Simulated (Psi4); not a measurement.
# C6H10 (1-methylcyclopentene): OMP2/6-31G(d) (density fitting for correlation, spherical functions)

Aim: the energy change on altering one bond length of C6H10 (1-methylcyclopentene) at OMP2/6-31G* (density fitting for correlation, spherical functions), from 2 runs. Input form: a Python script.

The calculation is run with Psi4 1.11.

### 1 The molecule

The species is C6H10 (16 atoms), meant as a singlet with charge 0. As SMILES, `CC1=CCCC1`. The coordinates come from a PBE0-D4/def2-TZVP relaxation. This is one conformer, not always the lowest.

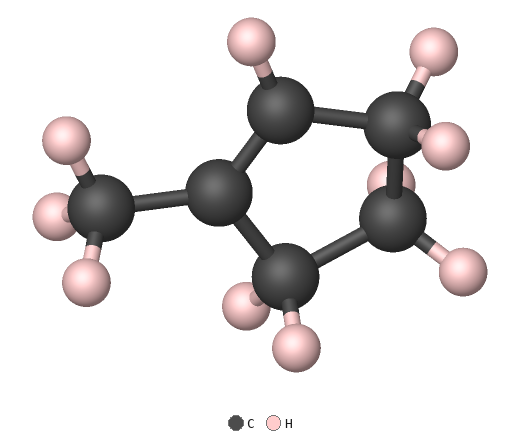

Viewed from a chosen angle; carbon dark grey, hydrogen pink.

### 2 A single-point energy at OMP2/6-31G(d) (density fitting for correlation, spherical functions)

c6h10.xyz

```xyz
16
C6H10
C     -0.182550     0.153470     2.196680
C      0.039290     0.039180     0.731770
C      1.204510    -0.027810     0.091730
C      1.039050    -0.203910    -1.387910
C     -0.449080     0.116590    -1.605660
C     -1.108990    -0.080680    -0.234400
H     -0.752800    -0.702760     2.573510
H     -0.768550     1.046860     2.437290
H      0.759370     0.203610     2.745170
H      2.172750    -0.007620     0.580790
H      1.695560     0.444770    -1.975280
H      1.281320    -1.233740    -1.682420
H     -0.549170     1.163300    -1.904140
H     -0.905320    -0.488430    -2.391050
H     -1.901490     0.648610    -0.037670
H     -1.573910    -1.071450    -0.138410
```

job.py

```python
import psi4

psi4.set_memory(1600000000)
psi4.set_num_threads(1)
psi4.core.set_output_file('output.dat', False)

with open('c6h10.xyz') as f:
    atoms = ''.join(f.readlines()[2:])
m = psi4.geometry('0 1\n' + atoms + 'symmetry c1\nno_reorient\nno_com')

psi4.set_options({
    'basis': '6-31G*',
    'puream': True,
    'e_convergence': 1e-09,
    'd_convergence': 1e-08,
    'scf_type': 'pk',
    'num_frozen_docc': 6,
})

E = psi4.energy('omp2', molecule=m)
print(f'omp2 energy: {E:.10f} Eh')
```

The run is started by

```console
$ python job.py
```

output.dat:

```text
[...]
  Running in c1 symmetry.
[...]
  Nuclear repulsion =  234.496078897661590
[...]
  Multiplicity = 1
[...]
  Nalpha       = 23
  Nbeta        = 23
[...]
    Number of basis functions: 104
[...]
   @RHF iter   1:  -232.87737639171689   -4.92333e-01   4.23410e-03 ADIIS/DIIS
[...]
   @RHF iter  12:  -233.01612178611762   -6.13909e-12   3.90195e-09 DIIS
[...]
    Orbital Energies [Eh]
    ---------------------
    Doubly Occupied:
       1A    -11.219468     2A    -11.213860     3A    -11.213118
       4A    -11.212205     5A    -11.211171     6A    -11.206864
       7A     -1.134600     8A     -1.008252     9A     -0.954522
      10A     -0.898971    11A     -0.782727    12A     -0.699588
      13A     -0.640344    14A     -0.634755    15A     -0.572510
      16A     -0.564692    17A     -0.539540    18A     -0.510419
      19A     -0.482005    20A     -0.475572    21A     -0.472440
      22A     -0.463304    23A     -0.324087
[...]
  @RHF Final Energy:  -233.01612178611762
   => Energetics <=
    Nuclear Repulsion Energy =            234.4960788976615902
    One-Electron Energy =                -778.1543750944405247
    Two-Electron Energy =                 310.6421744106612550
    Total Energy =                       -233.0161217861176510
[...]
 Multipole Moments:
 ------------------------------------------------------------------------------------
     Multipole            Electronic (a.u.)      Nuclear  (a.u.)        Total (a.u.)
 ------------------------------------------------------------------------------------
 L = 1.  Multiply by 2.5417464519 to convert [e a0] to [Debye]
 Dipole X            :         -5.1909876            5.1233121           -0.0676756
 Dipole Y            :          0.0147236           -0.0298766           -0.0151530
 Dipole Z            :          2.0155923           -1.9633310            0.0522614
 Magnitude           :                                                    0.0868380
[...]
	Warning: cc_lambda option is changed to TRUE
	For this residual convergence, default PCG convergence is:     1.00e-07
[...]
	DF-MP2 Total Energy (a.u.)         :  -233.78208400522246
[...]
	DF-MP2 Total Energy (a.u.)         :  -233.78995389069297
[...]
	DF-OMP2 Total Energy (a.u.)        :  -233.78995389069209
[...]
```

Standard output:

```text
omp2 energy: -233.7899538907 Eh
```

It took 48 s on 1 thread of AMD EPYC 7R43 (Zen 3), shared host; peak memory 0.41 GiB.

### 3 The distorted shape, same level

run.py

```python
import psi4

psi4.set_memory(1600000000)
psi4.set_num_threads(1)
psi4.core.set_output_file('output.dat', False)

mol = psi4.geometry("""
C      0.451472    -0.429982     2.039291
C      0.673312    -0.544272     0.574381
C      1.838532    -0.611262    -0.065659
C      1.673072    -0.787362    -1.545299
C      0.184942    -0.466862    -1.763049
C     -0.474968    -0.664132    -0.391789
H     -0.118778    -1.286212     2.416121
H     -0.134528     0.463408     2.279901
H      1.393392    -0.379842     2.587781
H      2.806772    -0.591072     0.423401
H      2.329582    -0.138682    -2.132669
H      1.915342    -1.817192    -1.839809
H      0.084852     0.579848    -2.061529
H     -0.271298    -1.071882    -2.548439
H     -1.901490     0.648610    -0.037670
H     -0.939888    -1.654902    -0.295799
units angstrom
symmetry c1
no_reorient
no_com
""")

psi4.set_options({
    'puream': True,
    'e_convergence': 1e-09,
    'd_convergence': 1e-08,
    'scf_type': 'pk',
    'num_frozen_docc': 6,
})

e, wfn = psi4.energy("omp2/6-31G*", molecule=mol, return_wfn=True)
print(f'total energy {e:.8f} hartree = {e * 27.211386:.5f} eV')
for k, v in sorted(psi4.core.scalar_variables().items()):
    print(f'{k:45s} {v:18.10f}')
```

The run is started by

```console
$ python run.py
```

output.dat:

```text
[...]
  Running in c1 symmetry.
[...]
  Nuclear repulsion =  231.685891449600405
[...]
  Multiplicity = 1
[...]
  Nalpha       = 23
  Nbeta        = 23
[...]
    Number of basis functions: 104
[...]
   @RHF iter   1:  -232.70752984882233   -6.86339e-01   4.42438e-03 ADIIS/DIIS
[...]
   @RHF iter  12:  -232.87891630772540   -2.12026e-11   9.73761e-09 DIIS
[...]
    Orbital Energies [Eh]
    ---------------------
    Doubly Occupied:
       1A    -11.291671     2A    -11.237418     3A    -11.229002
       4A    -11.227967     5A    -11.227779     6A    -11.217199
       7A     -1.150254     8A     -1.019202     9A     -0.956196
      10A     -0.907836    11A     -0.788134    12A     -0.705582
      13A     -0.653055    14A     -0.632252    15A     -0.576907
      16A     -0.568304    17A     -0.539951    18A     -0.513163
      19A     -0.496247    20A     -0.488113    21A     -0.481908
      22A     -0.385448    23A     -0.316584
[...]
  @RHF Final Energy:  -232.87891630772540
   => Energetics <=
    Nuclear Repulsion Energy =            231.6858914496004047
    One-Electron Energy =                -771.9092661946073122
    Two-Electron Energy =                 307.3444584372815598
    Total Energy =                       -232.8789163077253761
[...]
 Multipole Moments:
 ------------------------------------------------------------------------------------
     Multipole            Electronic (a.u.)      Nuclear  (a.u.)        Total (a.u.)
 ------------------------------------------------------------------------------------
 L = 1.  Multiply by 2.5417464519 to convert [e a0] to [Debye]
 Dipole X            :        -58.4011213           59.0390693            0.6379480
 Dipole Y            :         49.2125316          -49.6452785           -0.4327469
 Dipole Z            :         15.2312807          -15.3473257           -0.1160450
 Magnitude           :                                                    0.7795601
[...]
	Warning: cc_lambda option is changed to TRUE
	For this residual convergence, default PCG convergence is:     1.00e-07
[...]
	DF-MP2 Total Energy (a.u.)         :  -233.65868879413992
[...]
	DF-MP2 Total Energy (a.u.)         :  -233.66975642442191
[...]
	DF-OMP2 Total Energy (a.u.)        :  -233.66975642443873
[...]
```

On the terminal:

```text
total energy -233.66975642 hartree = -6358.47794 eV
CURRENT CORRELATION ENERGY                         -0.7908401167
CURRENT ENERGY                                   -233.6697564244
CURRENT REFERENCE ENERGY                         -232.8789163077
DD SOLVATION ENERGY                                 0.0000000000
HF KINETIC ENERGY                                 232.6402427838
HF POTENTIAL ENERGY                              -465.5191590915
HF TOTAL ENERGY                                  -232.8789163077
HF VIRIAL RATIO                                     2.0010259340
MP2 CORRELATION ENERGY                             -0.7797724864
MP2 DOUBLES ENERGY                                 -0.7797724864
MP2 SINGLES ENERGY                                  0.0000000000
MP2 TOTAL ENERGY                                 -233.6586887941
NUCLEAR REPULSION ENERGY                          231.6858914496
OMP2 CORRELATION ENERGY                            -0.7908401167
OMP2 REFERENCE CORRECTION ENERGY                    0.0114565616
OMP2 TOTAL ENERGY                                -233.6697564244
ONE-ELECTRON ENERGY                              -771.9092661946
PCM POLARIZATION ENERGY                             0.0000000000
PE ENERGY                                           0.0000000000
SCF ITERATION ENERGY                             -232.8789163077
SCF ITERATIONS                                     12.0000000000
SCF TOTAL ENERGY                                 -232.8789163077
SCS(N)-MP2 CORRELATION ENERGY                     232.8789163077
SCS(N)-MP2 TOTAL ENERGY                             0.0000000000
SCS(N)-OMP2 CORRELATION ENERGY                    232.8789163077
SCS(N)-OMP2 TOTAL ENERGY                            0.0000000000
SCS-MP2 CORRELATION ENERGY                        232.8789163077
SCS-MP2 TOTAL ENERGY                                0.0000000000
SCS-OMP2 CORRELATION ENERGY                       232.8789163077
SCS-OMP2 TOTAL ENERGY                               0.0000000000
SOS-MP2 CORRELATION ENERGY                        232.8789163077
SOS-MP2 TOTAL ENERGY                                0.0000000000
SOS-OMP2 CORRELATION ENERGY                       232.8789163077
SOS-OMP2 TOTAL ENERGY                               0.0000000000
TWO-ELECTRON ENERGY                               307.3444584373
```

It took 50 s on 1 thread of AMD EPYC 7R43 (Zen 3), shared host; peak memory 0.41 GiB.

### 4 What came out

Level: OMP2/6-31G* (density fitting for correlation, spherical functions), 6 core orbitals frozen.

| quantity | value |
| --- | --- |
| first shape: total energy | -233.78995 Eh |
| first shape: HOMO energy (Hartree–Fock orbitals) | -8.82 eV |
| first shape: LUMO energy (Hartree–Fock orbitals) | 5.33 eV |
| first shape: HOMO–LUMO gap (Hartree–Fock orbitals) | 14.15 eV |
| first shape: correlation energy (6 core orbitals frozen) | -773.8 mEh |
| distorted shape: total energy | -233.66976 Eh |
| distorted shape: HOMO energy (Hartree–Fock orbitals) | -8.61 eV |
| distorted shape: LUMO energy (Hartree–Fock orbitals) | 2.59 eV |
| distorted shape: HOMO–LUMO gap (Hartree–Fock orbitals) | 11.20 eV |
| distorted shape: correlation energy (6 core orbitals frozen) | -790.8 mEh |
| energy change with the C6–H15 bond stretched from 1.095 to 1.971 Å | 3.271 eV |

With the C6–H15 bond stretched from 1.095 to 1.971 Å the energy rises by 3.27 eV (75 kcal/mol). The first shape isn't relaxed at this level, so the change isn't measured from a minimum. A restricted reference can't describe the breaking bond well at this length.
